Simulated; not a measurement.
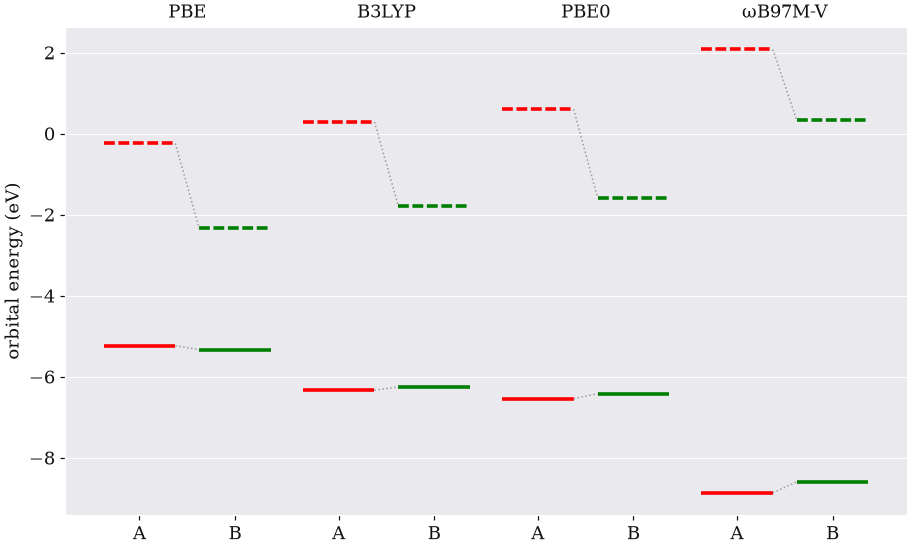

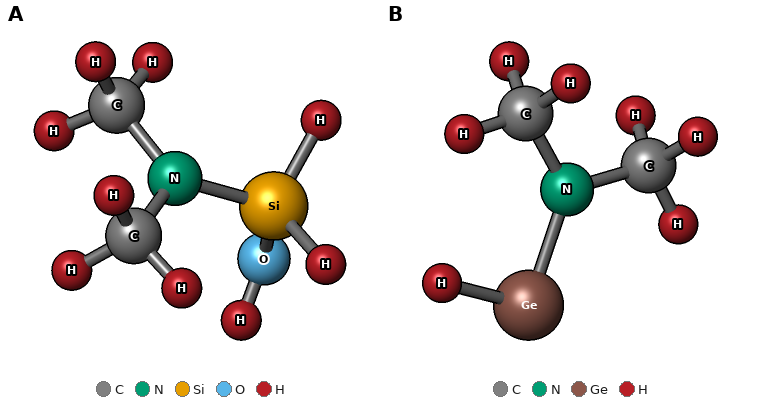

One change: A, C₂H₉NOSi (SMILES CN(C)[SiH2]O), becomes B, C₂H₇GeN (SMILES C[N](C)[GeH]). SiH₃O (bound through Si) on N is replaced by GeH. HOMO (solid) and LUMO (dashed) computed in def2-TZVPP at PBE0-D4/def2-TZVP geometries, both minima by their frequencies, gas phase. Empty levels above zero depend strongly on the basis.

Question: What does the change do to HOMO and LUMO?

Answer: PBE: the HOMO falls by 0.10 eV, the LUMO falls by 2.10 eV, and the separation goes from 4.99 to 2.99 eV. B3LYP: the HOMO rises by 0.08 eV, the LUMO falls by 2.08 eV, and the separation goes from 6.62 to 4.46 eV. PBE0: the HOMO rises by 0.12 eV, the LUMO falls by 2.18 eV, and the separation goes from 7.14 to 4.84 eV. ωB97M-V: the HOMO rises by 0.27 eV, the LUMO falls by 1.75 eV, and the separation goes from 10.94 to 8.93 eV.

Question: Do the functionals agree on the effect?

Answer: Not on every direction; the HOMO shift lies between −0.10 and 0.27 eV and the LUMO shift between −2.18 and −1.75 eV, while the separations themselves differ by up to 6.0 eV between functionals.

Note: one conformer of each flexible molecule.
